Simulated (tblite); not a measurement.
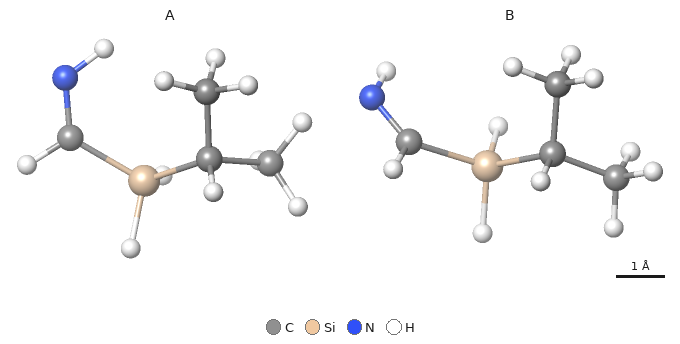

Two geometries of C$_{4}$H$_{11}$NSi, drawn at one scale. One is the start of a relaxation, the other its converged end. The picture is a ball-and-stick view, seen at a tilt.

Level of theory: GFN2-xTB geometry optimisation, gas phase in tblite 0.8.0. 

> Which geometry has the lower energy?

Structure B is the relaxed one. After 126 geometry steps the energy has fallen by 67.4 kJ/mol. The largest move after the best rigid fit is that of an H atom, 1.53 Å. By element the largest moves are H 1.53 Å, N 0.81 Å, C 0.42 Å, Si 0.38 Å. Among the contacts that change: C–Si 1.817 → 1.906 Å, C–Si 1.845 → 1.911 Å, C–H 1.135 → 1.090 Å, H–Si 1.499 → 1.469 Å. Among the angles between lasting bonds that change: C–Si–C 116.0° → 107.5°, C–N–H 121.5° → 114.8°, H–Si–H 104.5° → 110.7°. Among other motions, groups turn about C–Si by about 70°, C–C by about 40°, C–Si by about 40°. Cost: 1.3 s on 1 thread of Arm Neoverse N1, with other jobs on the host.
